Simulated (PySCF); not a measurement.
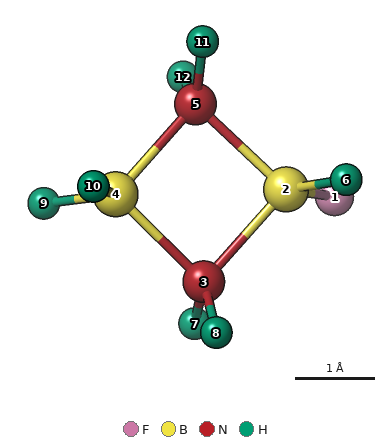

Fig. 1: The input geometry (ball-and-stick view, seen at a tilt; atoms are numbered from 1 in the order of the input). Bond lengths as drawn: B–F 1.38 Å, B–H 1.18 Å, B–N 1.58 to 1.59 Å and H–N 1.01 Å.

# Run report: B2N2H7F, NMR shielding calculation

B2N2H7F, computed with GIAO PBE0/pcSseg-1 NMR shielding, non-relativistic, gas phase (PySCF 2.14.0).

The geometry comes from this level: GFN2-xTB. Figures and captions count atoms from 1; the log counts them from 0 in places.

## Output
```
coarse grid: 9728 points
cycle   1  E = -263.0052175123  dE =  4.888e-01  |g| = 5.665e-01  |ddm| = 2.796e+00
cycle   2  E = -262.9838915158  dE =  2.133e-02  |g| = 7.451e-01  |ddm| = 1.197e+00
cycle   3  E = -263.0694972726  dE = -8.561e-02  |g| = 6.472e-02  |ddm| = 6.874e-01
cycle   4  E = -263.0702177526  dE = -7.205e-04  |g| = 2.814e-02  |ddm| = 6.725e-02
cycle   5  E = -263.0703791764  dE = -1.614e-04  |g| = 6.852e-03  |ddm| = 2.627e-02
cycle   6  E = -263.0703882886  dE = -9.112e-06  |g| = 2.145e-03  |ddm| = 5.733e-03
final grid: 93608 points
cycle   7  E = -263.0910997636  dE = -4.663e-05  |g| = 9.492e-03  |ddm| = 2.400e-02
cycle   8  E = -263.0910876407  dE =  1.212e-05  |g| = 1.235e-02  |ddm| = 1.561e-02
cycle   9  E = -263.0911186353  dE = -3.099e-05  |g| = 6.639e-04  |ddm| = 8.230e-03
cycle  10  E = -263.0911187077  dE = -7.237e-08  |g| = 2.407e-04  |ddm| = 6.540e-04
cycle  11  E = -263.0911187153  dE = -7.587e-09  |g| = 6.819e-05  |ddm| = 2.171e-04
cycle  12  E = -263.0911187162  dE = -9.048e-10  |g| = 1.199e-05  |ddm| = 5.178e-05
```

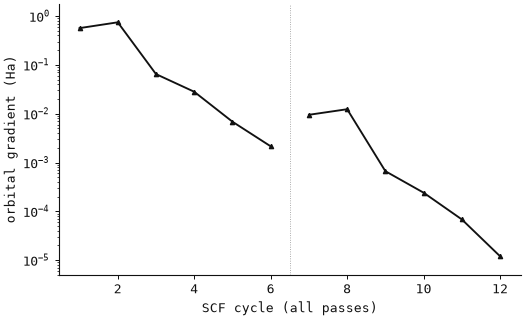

Fig. 2: Convergence of the self-consistent field: orbital gradient against the SCF cycle. The dotted line marks the change from a coarse to the final integration grid. The first 6 cycles use a coarse grid, the final grid takes over at cycle 7, and the field converges after 12 cycles in all.

```
converged SCF energy = -263.0911187162

GIAO shielding tensors (ppm)
atom      isotropic    diamagn.    paramagn.     s11        s22        s33       span
  0 F      342.960     468.179    -125.218    278.839    331.027    419.015    140.176
  1 B      103.665     184.106     -80.441     98.941    101.020    111.033     12.093
  2 N      225.228     320.469     -95.241    195.934    231.394    248.354     52.420
  3 B      118.787     188.832     -70.045    108.172    116.182    132.008     23.836
  4 N      225.229     320.470     -95.241    195.931    231.409    248.348     52.418
  5 H       28.026      29.774      -1.748     25.767     26.761     31.551      5.784
  6 H       30.108      31.122      -1.015     24.743     26.733     38.848     14.105
  7 H       29.690      30.635      -0.945     23.432     25.889     39.749     16.317
  8 H       28.707      29.940      -1.234     25.123     28.512     32.485      7.362
  9 H       28.693      30.102      -1.409     25.562     28.848     31.669      6.107
 10 H       29.689      30.637      -0.948     23.429     25.890     39.748     16.319
 11 H       30.109      31.124      -1.016     24.744     26.734     38.848     14.104
```

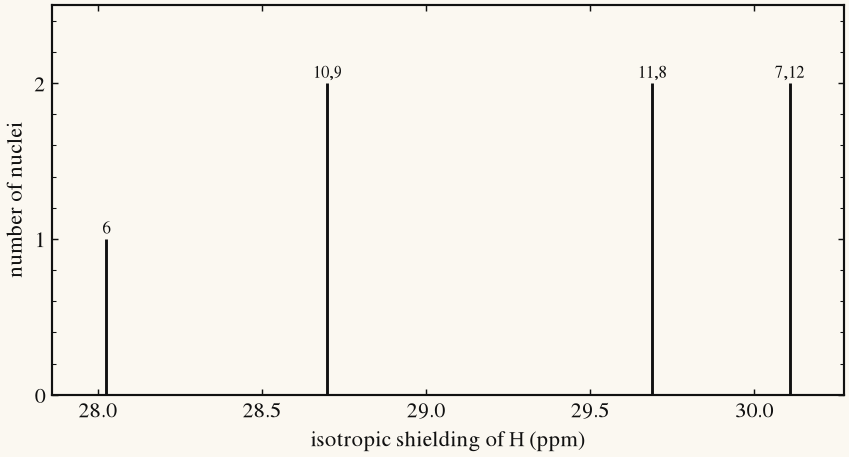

Fig. 3: Isotropic shieldings of the hydrogen nuclei in this fixed geometry, labelled by atom number; shielding grows to the right, so chemical shift grows to the left. The least shielded is H6 (28.0 ppm), the most shielded H12 (30.1 ppm).

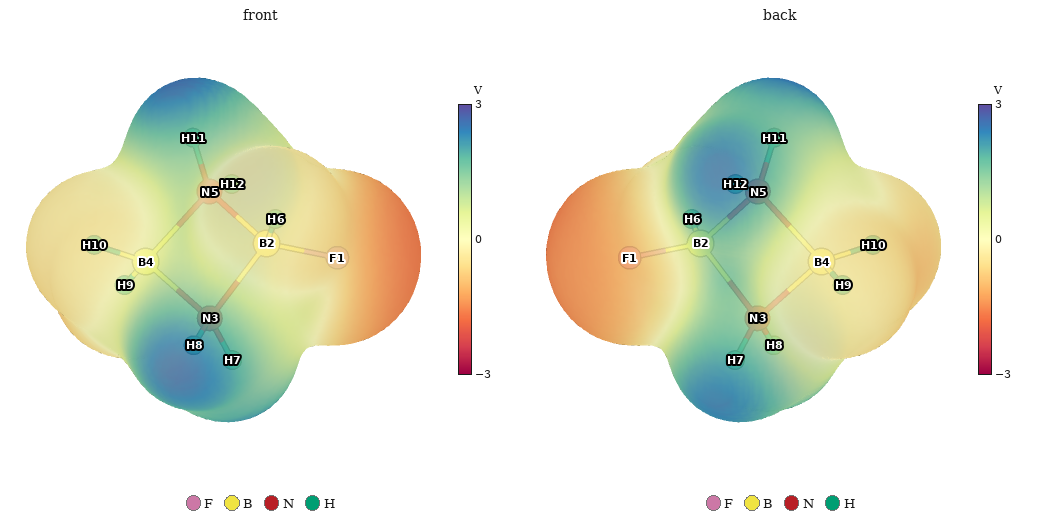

Fig. 4: The electrostatic potential painted on the density surface at 0.004 e/bohr³, seen at a tilt and from behind; the colour scale runs from red (negative) to blue (positive). Its dipole moment is 0.83 D.

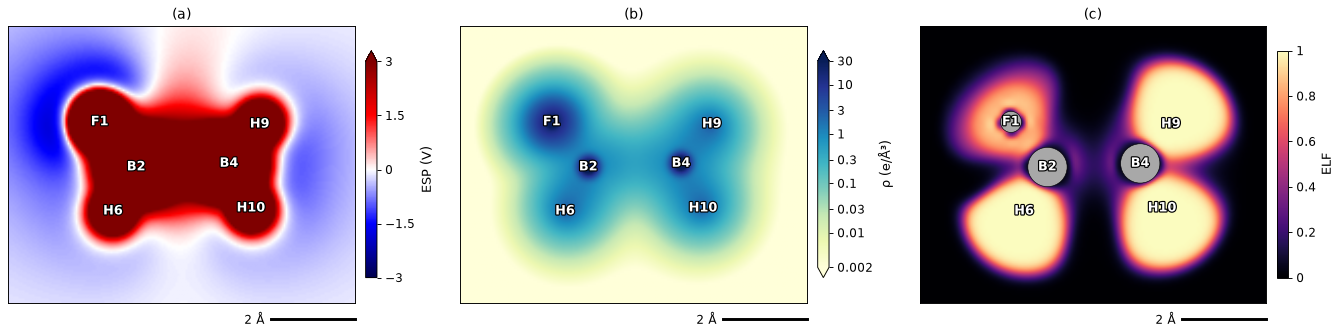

Fig. 5: (a) electrostatic potential; (b) total electron density; (c) electron localisation function on the plane of atoms F1, B2 and H6. Grey discs, where drawn, cover atomic cores. Atoms in the plane: F, B and H. B–F (1.38 Å): ρ at the midpoint is about 1.9 e/Å³; the ELF peaks at about 0.85 between the atoms, which marks a shared but strongly polarised pair.

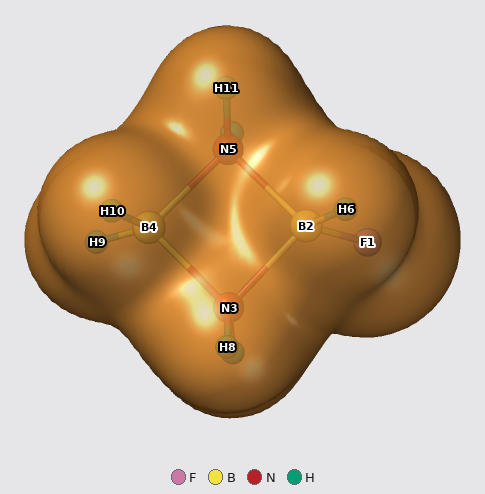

Fig. 6: Isosurface of the total electron density at 0.05 e/Å³ (orange), seen at a tilt. At this value the surface is in one piece. On the grid the lowest density along these lines, outside the cores, is 1.3 e/Å³ (B–F, 1.38 Å), 0.98 e/Å³ (B–N, 1.58 Å), 2.3 e/Å³ (N–H, 1.01 Å) and 1.2 e/Å³ (B–H, 1.18 Å).

This output came from the following input.

## Input file
```
{"job": {"kind": "nmr", "xc": "PBE0", "basis": "pcSseg-1"}, "charge": 0, "multiplicity": 1}
F      1.866486     0.017796    -1.086883
B      1.076215    -0.131355     0.033350
N     -0.142000    -1.094552    -0.276027
B     -1.115291     0.097041     0.142831
N      0.111746     1.113942     0.196820
H      1.692152    -0.410566     1.006125
H     -0.191499    -1.332976    -1.259429
H     -0.203594    -1.948444     0.262232
H     -1.900450     0.368129    -0.702014
H     -1.565014    -0.082206     1.223046
H      0.211366     1.668367     1.036673
H      0.161083     1.734137    -0.602751
```

The first line tells a small driver script what to run in PySCF; the rest is the geometry in Å.

Launched with:
```bash
OMP_NUM_THREADS=1 python <driver script> task.json out
```

## Results in brief

```json
{"quantity": "outcome", "value": "converged"}
{"quantity": "total energy", "value": "−263.091119 hartree"}
{"quantity": "HOMO", "value": "−8.12 eV"}
{"quantity": "LUMO", "value": "1.06 eV"}
{"quantity": "dipole moment", "value": "0.83 D"}
{"quantity": "isotropic shielding, F", "value": "343.0 ppm"}
{"quantity": "isotropic shielding, B", "value": "103.7 to 118.8 ppm"}
{"quantity": "isotropic shielding, N", "value": "225.2 ppm"}
{"quantity": "isotropic shielding, H", "value": "28.0 to 30.1 ppm"}
{"quantity": "hardware", "value": "1 CPU thread, shared host"}
{"quantity": "wall time", "value": "12 s"}
{"quantity": "peak memory", "value": "0.54 GiB"}
```

Hardware: one thread of Arm Neoverse V1. The machine was shared with other jobs.
